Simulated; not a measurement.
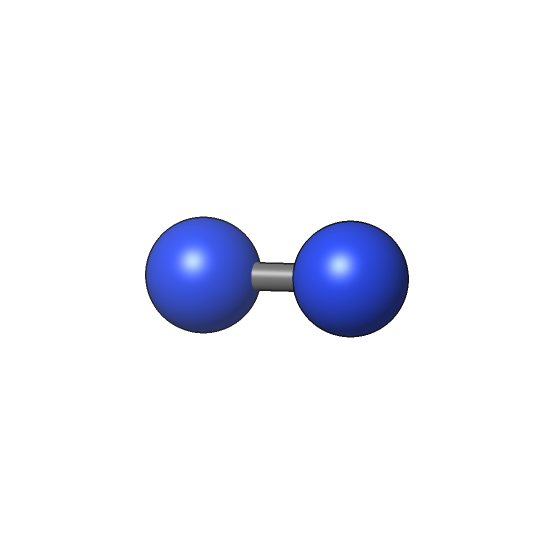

The picture comes from a calculation with the program.

Every bond is drawn as one stick, whatever its order. Colours: nitrogen blue.

**Give the formula.**

N2, 2 atoms: 2 nitrogen.

**How many bonds of each kind are drawn?**

1 N–N. Sticks follow a distance rule.

Cost: the PBE0-D4/def2-TZVP relaxation behind this (2 atoms in its input) took 0.61 s of wall time on 2 threads of AMD EPYC 7R13. The host was shared with other jobs. The program was a development build.
